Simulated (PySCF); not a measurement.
**C$_{9}$H$_{17}$O$_{4}$Ta (TaCp(OMe)4): density, localisation and related maps**

```xyz
31

Ta    0.0042    0.0002   -0.0904
C     1.1830   -0.5972    1.9990
C    -0.1908   -0.8272    2.2553
C    -0.8577    0.4195    2.2202
C     0.1023    1.4225    1.9409
C     1.3650    0.7945    1.8079
H     1.9569   -1.3592    1.9190
H    -0.6613   -1.7987    2.3988
H    -1.9289    0.5767    2.3354
H    -0.0994    2.4853    1.8173
H     2.3027    1.2898    1.5604
O     1.7020   -0.1444   -1.0098
C     2.5856    0.6581   -1.7089
H     2.9855    0.1233   -2.5884
H     3.4438    0.9508   -1.0738
H     2.0802    1.5796   -2.0518
O    -0.0631    1.7154   -0.9939
C    -1.0210    2.6782   -1.2662
H    -0.7762    3.2097   -2.2022
H    -1.0741    3.4306   -0.4552
H    -2.0189    2.2147   -1.3676
O    -1.9045    0.0247   -0.4608
C    -2.9335   -0.8907   -0.3141
H    -2.5994   -1.9034   -0.6052
H    -3.7936   -0.6039   -0.9437
H    -3.2871   -0.9416    0.7352
O    -0.1684   -1.8825   -0.5220
C     0.6939   -2.9342   -0.7813
H     1.6179   -2.5703   -1.2674
H     0.2116   -3.6730   -1.4449
H     0.9817   -3.4579    0.1515
```

Geometry: PBE0-D3(BJ)/def2-SVP; core potentials replace the inner electrons of Ta.

The calculation used B3LYP/def2-SVPD, SCF density, gas phase, scalar-relativistic core potentials on the heavy atoms in PySCF.

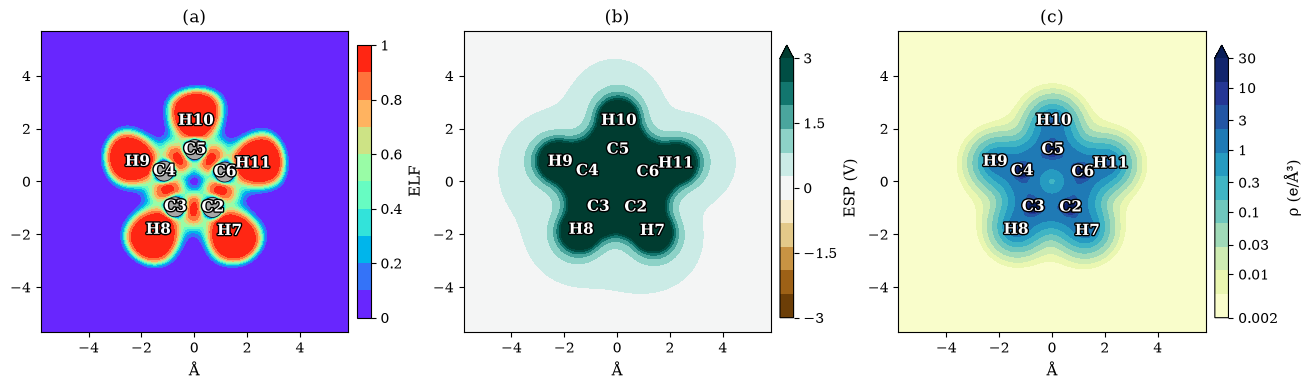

Figure 1. (a) electron localisation function; (b) electrostatic potential; (c) electron density on the plane of atoms C4, C5 and C6. Grey discs cover the atomic cores in the ELF map.

> Describe what can be read from this map.

The plane passes through C and H nuclei. C–C (1.41 Å): ρ at the midpoint is about 2 e/Å³; the ELF peaks at about 0.95 between the atoms; localised, covalent bonding. C–H (1.09 Å): ρ is about 2 e/Å³ halfway; the ELF climbs to about 1 towards the hydrogen, as it does in any bond to H: a covalent bond by its length. The potential has no marked negative region in this plane.

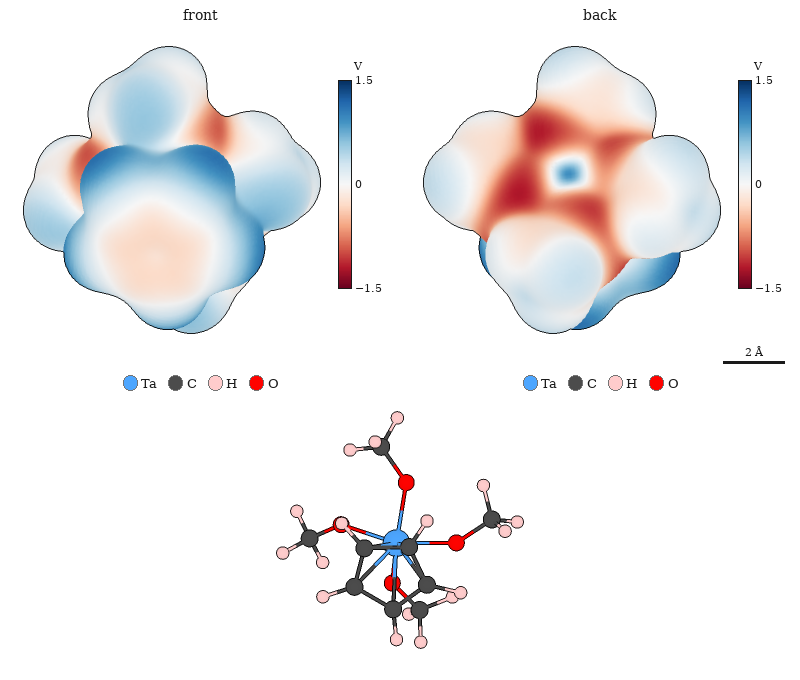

Figure 2. The electrostatic potential painted on the density surface at 0.002 e/bohr³, seen from the front and from behind; the colour scale runs from red (negative) to blue (positive). The bare structure is drawn below in the same view.

> Describe the electrostatic potential map.

The most negative region (about −1.2 V, or −28 kcal/mol for a unit charge) lies over O22 and O27, the most positive (about +1.1 V, or +25 kcal/mol for a unit charge) over the H atoms.

Run time: the TDDFT B3LYP/def2-SVPD run behind this (31 atoms in its input) took 2.9 min of wall time on 2 threads of Intel Xeon 6975P-C, with a peak memory of 3.5 GiB. The host was shared, so the time is rough.
